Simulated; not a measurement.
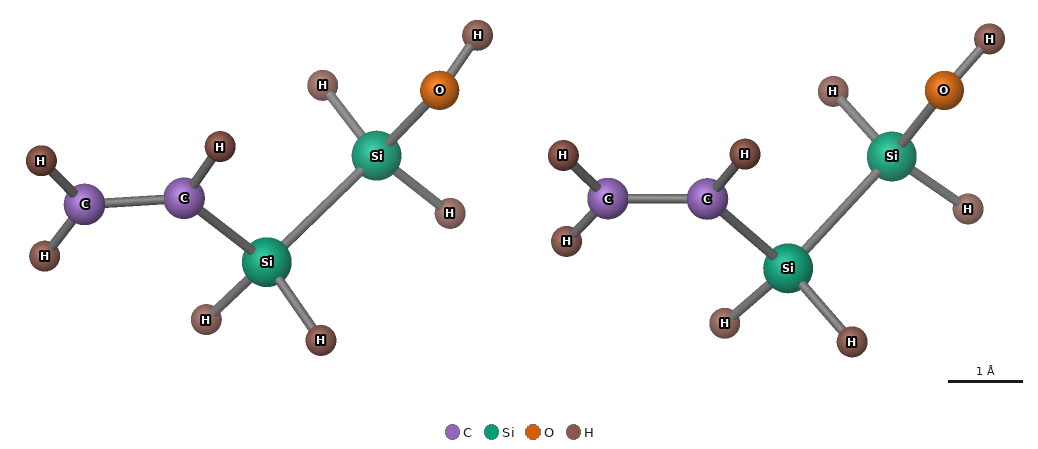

Two geometries of C2H8OSi2 (coarse preliminary run), drawn at one scale. One is the start of a relaxation, the other its converged end. Style: ball-and-stick. Shown at a tilt.

Level of theory: RKS PBE-D4/def2-SVP. (force threshold 0.03 eV/Å; at most 200 steps)

Q: Which geometry has the lower energy?

A: The right one is the relaxed one. The start comes from a force field. Over 5 accepted moves (6 points after the start) the energy falls by 15.8 kJ/mol. Largest force component: 1.2 eV/Å at the start, 0.012 eV/Å at the end. The line search rejected the trial step at point 5 of the run, counted from 0. The largest move after the best rigid fit is that of an H atom, 0.26 Å. By element the largest moves are H 0.26 Å, O 0.20 Å, C 0.12 Å, Si 0.09 Å. Near-neighbour distances that change, for instance: C–Si 1.828 → 1.879 Å, H–Si 1.475 → 1.509 Å, C–H 1.074 → 1.107 Å, Si–Si 2.324 → 2.351 Å. Among the angles between lasting bonds that change: Si–Si–O 110.6° → 103.9°, H–Si–H 103.3° → 108.6°, C–C–Si 128.3° → 124.3°. Cost: 5.5 s on 4 threads of Intel Xeon 6975P-C, with other jobs on the host.
